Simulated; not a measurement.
**I on Au(111), fcc start, 2x2 cell: work function, bands and core levels**

What would XPS and UPS show for I on Au(111), fcc start, 2x2 cell?

Calculated with an electronic-structure code; DFT, PBE, plane-wave PAW, scalar-relativistic; PAW set soft_1, in the first sound run; inputs show where later runs differ.

### 1. Set-up

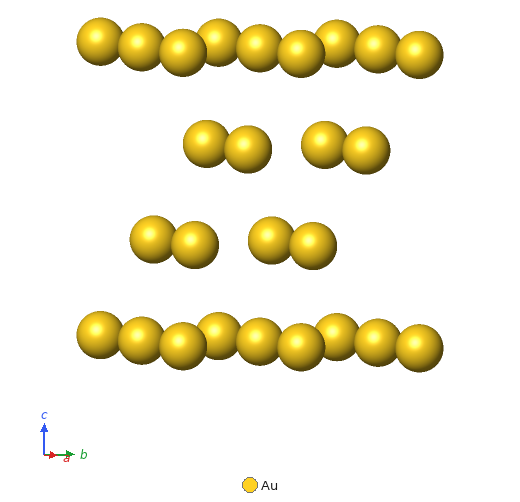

The starting structure, seen from the side, with the c axis up (gold yellow). 2×2×1 cells are drawn. Some periodic images of atoms are drawn too.

The cell holds 4 atoms: 4 Au. Its edges and angles: a = 2.942 Å, b = 2.942 Å, c = 22.205 Å, α = 90.0°, β = 90.0°, γ = 60.0°. It derives from Au. Vacuum lies along c.

### 2. The clean face

The clean face is the reference for what the added atoms change.

Contents of input.yaml:

```yaml
crystal:
  lattice:
    - [2.9415642097, 0.0, 0.0]
    - [1.4707821049, 2.5474693325, 0.0]
    - [0.0, 0.0, 22.2053313595]
  atoms:
    - { symbol: Au, position: [0.0, 0.0, 0.662243275] }
    - { symbol: Au, position: [0.666666667, 0.666666667, 0.554081092] }
    - { symbol: Au, position: [0.333333333, 0.333333333, 0.445918908] }
    - { symbol: Au, position: [0.0, 0.0, 0.337756725] }
kpoints:
  mp_grid: { grid: [18, 18, 1] }
scf:
  occupations: { method: fermi_dirac, width: 0.05 }
  n_extra_bands: 12
hamiltonian:
  xc: pbe
  pseudopotentials: { kind: paw, paw: { folder: soft_1 } }
output:
  forces: true
  write_potential: true
  volumetric_format: []
  dos:
    projected: true
    de: 0.05
    e_range: [-30, 12]
    method: { smearing: { sigma: 0.1, scheme: gaussian } }
efield:
  axis: 3
  dipole_correction: true
relax:
  f_tol: 0.03
  max_steps: 50
  constraints: [{ sites: [2, 3] }]
```

Started as:

```bash
$ dft run input.yaml --threads 8 --pin off --max-ram 40960MiB --backend cuda --events-out ev --progress --plain --runs-dir out
```

Numbers of over 12 decimals in the logs are rounded to 6 here.

What it wrote:

```text
The last accepted step is kept in <dir> (removed where the run ends without a failure and the disk answers)
scf.n_extra_bands = 12 over 38 filled bands (N_el = 76.0): the run solves 50 bands
Engine: dft, aarch64-unknown-linux-gnu
Pseudopotentials: kind: paw
Pseudopotential: Au, paw, valence charge 19, recommended cutoff 420 eV (normal), soft_1/Au.paw
Functional definition: PBE
  parameter kappa = 0.804
  parameter beta = 0.066725
  exchange = pbe_x(kappa = kappa, mu = beta*pi^2/3)
  correlation = pbe_c(beta = beta)
[...]
Crystal: 4 atoms, lattice volume = 166.397 Å³
Basis set: ecut = 420 eV, 3207 PW (Γ), exchange–correlation on 40×40×300 points (8 copies of the dense FFT grid, shifted against one another)
Bands: 50, of which v1, the nominal top of the filled ones, is band 38 counted from 1 (37 counted from 0)
Symmetry: 6 space group operations
k-points: 37 of 324 (time reversal used)
Non-local potential: Au, projectors of the file, l = 0: 3, l = 1: 2, l = 2: 2, l = 3: 1
PAW form: soft (Blöchl's): semilocal exchange-correlation on the pseudo side does not see the compensation charge
PAW one-centre angular grid: Au, 590 points (default); XC on 64 Gauss nodes
Initial density: superposition of atomic densities (neutral atoms: chi_scale 0, normalization atom)
Initial wavefunctions: pseudopotential atomic-orbital guess
[...]
Functional: x = pbe(κ = 0.804, μ = 0.219515), c = pbe(β = 0.066725)
SCF iter   1: F=—  HF=-52605.106037 eV  |F-HF|=—  |Δ(HF+E_count)|=         —  Δρ=4.17e-2  dr2=3.61e0  ethr=3.10e-3  p=0.000 e·Å  D=1.78e-13 V/Å  ΔV_dip=-0.00 eV  dr2_dipole=3.05e-8  V_vac-E_F(+/−)=4.33/4.33 eV  ⟨swp⟩=7.5  Hψ=8170  notcnv=0  defer=69
efield: sawtooth ramp at fractional position 0.9500 (placed from the atoms, in the widest stretch of the axis that holds none; the zero of the levels goes with the place), width 0.1000; the density the first Hamiltonian is built on has a dipole p = 0.000 e·Å; the dipole correction subtracts the counter field D = 1.78e-13 V/Å, which shifts the + side's vacuum level by -0.00 eV against the − side's; the planar-averaged density in the ramp window peaks in size at 1.8e-5 e/Å³
preconditioner: auto → LDOS  [metal: Δε(μ)=0.057 eV  Ē_g=10.029 eV  σ=0.050 eV  W_gap=0.28  n_scr=16 (ndim 8)  ℏωp=19.1 eV  f_vac=0.527  D(μ)=1.26/eV (n_scr^D=8)  β→1.0]
SCF iter   2: F=—  HF=-52605.204106 eV  |F-HF|=—  |Δ(HF+E_count)|=   9.81e-2  Δρ=4.53e-2  dr2=3.21e0  ethr=3.10e-3  p=-0.000 e·Å  D=-4.46e-5 V/Å  ΔV_dip=0.00 eV  dr2_dipole=3.98e-7  V_vac-E_F(+/−)=5.77/5.77 eV  ⟨swp⟩=3.1  Hψ=4483  notcnv=0  defer=175
[...]
SCF iter   7: F=-52604.167274 eV  HF=-52604.167275 eV  |F-HF|=1.01e-6  |Δ(HF+E_count)|=   5.58e-6  Δρ=2.46e-5  dr2=2.07e-6  ethr=2.31e-8  p=-0.000 e·Å  D=-1.07e-7 V/Å  ΔV_dip=0.00 eV  dr2_dipole=6.61e-11  V_vac-E_F(+/−)=5.25/5.25 eV  ⟨swp⟩=19.1  Hψ=18644  notcnv=0
SCF 1 converged in 7 iterations: F = -52604.167274 eV  dr2 = 2.07e-6
  greatest PAW one-centre occupation: 1.000 electrons in one spin orbital (limit 2), on the Au atom at site 0 (counted from 0), in its partial waves of l = 0
relax step   1: F+E_penalty+E_count = -52604.16727428 eV  Δ(F+E_penalty+E_count) = +0.000e0 eV  max|allowed force component| = 1.497e-1 eV/Å  Δτ_max = 0.0000 Å  (7 SCF iters, dr2 threshold 2.25e-5 eV, accepted)
[...]
iter 1 solved again at ethr=9.72e-6 eV; its pass at ethr=3.10e-3 eV (dr2=7.39e-3 eV) is discarded
SCF iter   1: F=—  HF=-52604.165601 eV  |F-HF|=—  |Δ(HF+E_count)|=         —  Δρ=1.48e-3  dr2=7.73e-3  ethr=9.72e-6  p=-0.000 e·Å  D=-2.15e-7 V/Å  ΔV_dip=0.00 eV  dr2_dipole=2.31e-3  V_vac-E_F(+/−)=5.26/5.26 eV  ⟨swp⟩=2.6  Hψ=6158  notcnv=0  defer=181
efield: sawtooth ramp at fractional position 0.9500 (handed on by an earlier solve), width 0.1000; the density the first Hamiltonian is built on has a dipole p = -0.000 e·Å; the dipole correction subtracts the counter field D = -2.15e-7 V/Å, which shifts the + side's vacuum level by +0.00 eV against the − side's; the planar-averaged density in the ramp window peaks in size at 1.8e-5 e/Å³
[...]
SCF 2 converged in 5 iterations: F = -52604.166265 eV  dr2 = 1.36e-6
[...]
relax step   2: F+E_penalty+E_count = -52604.16626494 eV  Δ(F+E_penalty+E_count) = +1.009e-3 eV  max|allowed force component| = 1.870e-1 eV/Å  Δτ_max = 0.0552 Å  (5 SCF iters, dr2 threshold 1.40e-6 eV, rejected (line search))
[...]
SCF 3 converged in 6 iterations: F = -52604.168954 eV  dr2 = 3.86e-8
[...]
relax step   3: F+E_penalty+E_count = -52604.16895372 eV  Δ(F+E_penalty+E_count) = -1.679e-3 eV  max|allowed force component| = 3.324e-3 eV/Å  Δτ_max = 0.0228 Å  (6 SCF iters, accepted)
[...]
SCF converged after 6 iterations
Free energy (F): -52604.168954 eV
Harris-Foulkes:  -52604.168954 eV  (|F-HF|=2.00e-8)
Internal energy: -52604.153168 eV  (E = F + TS)
E sigma→0 (E₀):  -52604.161061 eV
Entropy (-TS):   -0.015786 eV (-3.947 meV/atom)
Fermi energy:    5.217616 eV
Dipole field:    D = -0.000554 V/Å  (p = -0.000509 e·Å, saw-weighted, corrected)
Work function:   Φ+ = 5.2625 eV   Φ− = 5.2502 eV
Levels:          The Fermi level and band energies are counted from a zero that moves with the ramp; work functions are not
--- Per-component energies (eV) ---
  E_band       = -1959.006671
  E_kinetic    = 2308.303215
  E_local      = -93278.538176  (includes V_loc(G=0)·N_el)
  E_nonlocal   = 392.822296
  E_hartree    = 45623.164731
  E_xc         = -858.034189
  E_vxc        = -1041.376298  (∫ρ·V_xc dr)
  E_paw        = -38927.319336  (= ΣΔE_a)
  E_vpaw       = -1586.523956  (= ΣTr[D̂ρ^β])
  E_aug_tail   = 0.006583  (compensation charges beyond the density's cutoff)
  E_efield     = 0.000000  (sawtooth field / dipole correction)
  E_vefield    = -0.000246  (∫n·V_field dr)
  E_ewald      = 32135.441709
  E_smearing   = -0.015786  (= −TS)
  E_closure    = 0.000000  (closes the sum)
  Σ components = -52604.168954   (vs F -52604.168954, Δ=0.00e0)
--- Forces (eV/Å), atoms counted from 1 ---
  atom   1  Au     0.00000000     0.00000000     0.00332441
  atom   2  Au     0.00000000     0.00000000     0.00056886
  atom   3  Au     0.00000000    -0.00000000     0.06458501
  atom   4  Au    -0.00000000    -0.00000000    -0.06846751
  max |Σ_I F_I| component: 1.08e-5 eV/Å
--- Band table (eV; the first three rows and the last of 37) ---
  k-point 0: bands = [... 34 lower, 2.5769, 3.0565, 3.0565, 3.3588, 3.3588, 4.2069, 5.6190, 9.8244, ... 8 higher]
  k-point 1: bands = [... 34 lower, 2.6524, 2.9281, 3.0547, 3.2584, 3.3622, 4.3918, 5.8780, 9.8721, ... 8 higher]
  k-point 2: bands = [... 34 lower, 2.5873, 2.7363, 3.0493, 3.2605, 3.3714, 4.7884, 6.5041, 10.0173, ... 8 higher]
  k-point 36: bands = [... 34 lower, 3.2227, 3.2244, 8.0187, 8.0225, 8.0640, 8.6475, 10.0054, 10.0102, ... 8 higher]
--- Relaxed structure (3 steps of the walk, 2 accepted, 0 SCFs on fresh bases) ---
  F+E_penalty+E_count = -52604.16895372 eV   max|allowed force component| = 3.324e-3 eV/Å
  atoms:
    - { symbol: Au, position: [0, 0, 0.662214] }
    - { symbol: Au, position: [0.666667, 0.666667, 0.553056] }
    - { symbol: Au, position: [0.333333, 0.333333, 0.445918908] }
    - { symbol: Au, position: [0.0, 0.0, 0.337757] }
```

Wall time 3.2 s (1 × NVIDIA GB200 with 8 threads of Arm Neoverse V2, shared host); peak memory 1.2 GiB; 7.9 s of CPU time.

Step by step:

| step | energy less that of the first step (eV) | largest force component (eV/Å) |
| --- | --- | --- |
| 1 | 0.0000 | 0.1497 |
| 2 | 0.0010 | 0.1870 |
| 3 | -0.0017 | 0.0033 |

Relaxation step 2 was tried and not accepted.

The run keeps the 6 symmetry operations that it works with, so distortions that break them were not tested.

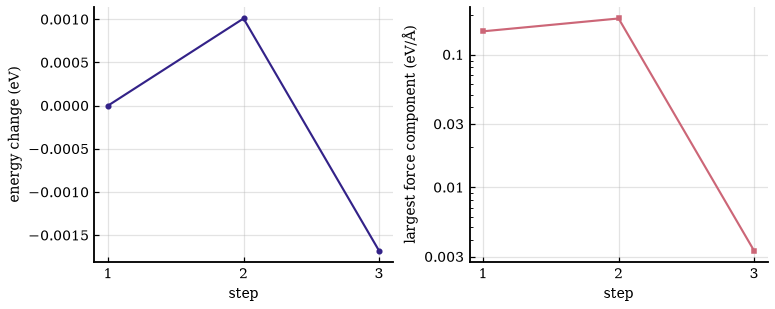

Energy and largest force along the relaxation.

The atoms that moved most (Å):

| atom | dx | dy | dz | length |
| --- | --- | --- | --- | --- |
| Au2 | 0.000 | 0.000 | -0.023 | 0.023 |

Final coordinates:

```xyz
4
Lattice="2.9416 0.0000 0.0000 1.4708 2.5475 0.0000 0.0000 0.0000 22.2053" Properties=species:S:1:pos:R:3
Au    0.0000    0.0000   14.7047
Au    2.9416    1.6983   12.2808
Au    1.4708    0.8492    9.9018
Au    0.0000    0.0000    7.5000
```

This step gave:

```yaml
free_energy: -52604.1690 eV
energy_at_zero_smearing: -52604.1611 eV
smearing_term_ts: 0.01579 eV
fermi_energy: 5.218 eV
symmetry_operations: 6
zero_of_energy: Fermi level
share_of_occupied_states_in_no_projected_shell: 0.0117 of the occupied states in the window
dos_at_the_fermi_level: 2.047 states/eV/cell
work_function_upper_face: 5.263 eV
work_function_lower_face: 5.250 eV
```

This run's widths, added to any smearing of the DOS itself: Gaussian 0.3 eV, Lorentzian 0.05 eV plus 0.05 an eV of depth. Intensity against binding energy, zero at the Fermi level; values in % of the maximum within 13 eV:

| binding energy (eV) | 21.2 eV | 100 eV | 600 eV | 1486.7 eV | 8047.8 eV |
| --- | --- | --- | --- | --- | --- |
| 0 | 4.63 | 4.18 | 5.26 | 5.12 | 6.61 |
| 2 | 98.8 | 91.9 | 99.4 | 99.4 | 99.4 |
| 4 | 96.5 | 89.3 | 97.3 | 97.5 | 97.9 |
| 6 | 29.0 | 21.4 | 32.1 | 34.0 | 38.0 |
| 8 | 1.35 | 1.15 | 1.72 | 1.70 | 2.56 |
| 10 | 0.433 | 0.379 | 0.464 | 0.469 | 0.527 |

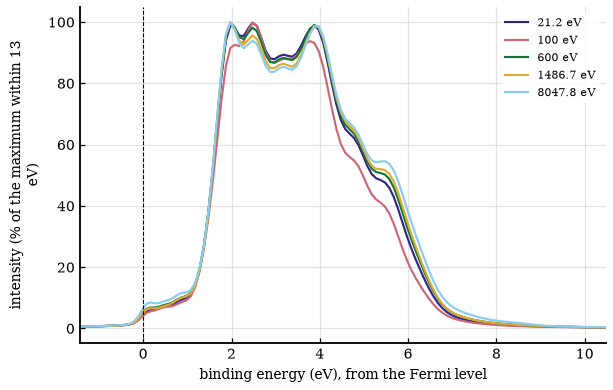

Intensity against binding energy.

The planar mean, electrostatic potential oscillates, so the rows of the table below give means over windows of 1 Å about each position, cut where the curve ends. Its maxima inside the range that stand out by 2 % of the span (Å: eV): 8.7: 1.02, 11.1: 0.831, 13.5: 1.18. Its minima: 7.5: -15.4, 9.9: -15.7, 12.3: -15.7, 14.7: -15.4.

From the Fermi level. The planar mean, electrostatic potential by z; means over each step:

| z (Å) | planar mean, electrostatic potential (eV) |
| --- | --- |
| 0 | 5.26 |
| 1 | 5.25 |
| 2 | 5.25 |
| 3 | 5.25 |
| 4 | 5.24 |
| 5 | 5.17 |
| 6 | 3.92 |
| 7 | -8.69 |
| 8 | -8.93 |
| 9 | -3.22 |
| 10 | -13.6 |
| 11 | -1.73 |
| 12 | -12.1 |
| 13 | -5.73 |
| 14 | -5.68 |
| 15 | -11.6 |
| 16 | 2.75 |
| 17 | 5.12 |
| 18 | 5.25 |
| 19 | 5.26 |
| 20 | 5.26 |
| 21 | 5.26 |
| 22 | 5.26 |

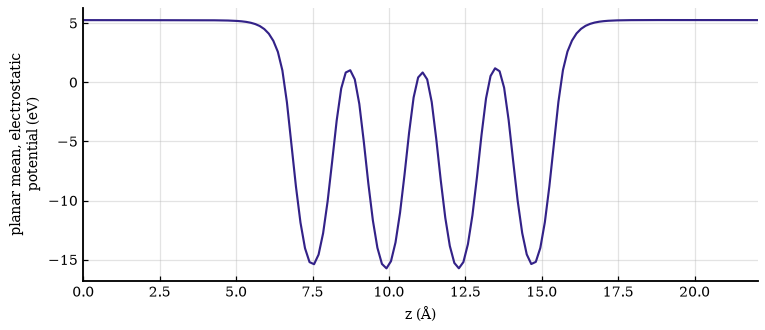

Planar mean, electrostatic potential, plotted against z.

The spectra weight each projected shell by its atomic cross section (Dirac–Hartree–Slater) and angular factor, for unpolarised light with the analyser at 90° from the beam. Broadening, on top of any smearing of the DOS itself: a Gaussian of 0.3 eV and a Lorentzian of 0.05 eV plus 0.05 times the binding energy (full widths), Fermi edge at 20 K. Each atom is damped by exp[−depth/(λ cos θ)], θ = 75° from the normal, λ from the universal curve. Curves are cut 10 eV under the photon energy, above any shell that the free atom's threshold puts out of reach, or at the lower edge of the window: 10.5 eV at 21.2 eV, 10.5 eV at 100 eV, 10.5 eV at 600 eV, 10.5 eV at 1486.7 eV and 10.5 eV at 8047.8 eV. Dipole terms alone, which is rough above 3 keV; no background, satellites or final-state effects.

How the area divides among the shells (%):

| shell | 21.2 eV | 100 eV | 600 eV | 1486.7 eV | 8047.8 eV |
| --- | --- | --- | --- | --- | --- |
| Au 6s | 0.4 | 0.5 | 1.8 | 1.4 | 4.5 |
| Au 5d | 99.5 | 99.5 | 98.1 | 98.6 | 95.3 |

At the Fermi level the DOS is 2.05 states/eV a cell.

[end of part 1 of 5]

[Logs are printed without paths, hosts, clocks, repeated set-up lines and the standing remarks that a program may print on its own settings, such as how far it seeks lower states.]

[Hosts, paths, dates, database ids (printed as entryN), source tags and the programs' standing remarks are cut or masked in the printed files.]

[Maps of the electrostatic potential energy from the program leave out the sawtooth potential of an applied field or a dipole correction, so their vacuum need not be flat; work functions include it.]
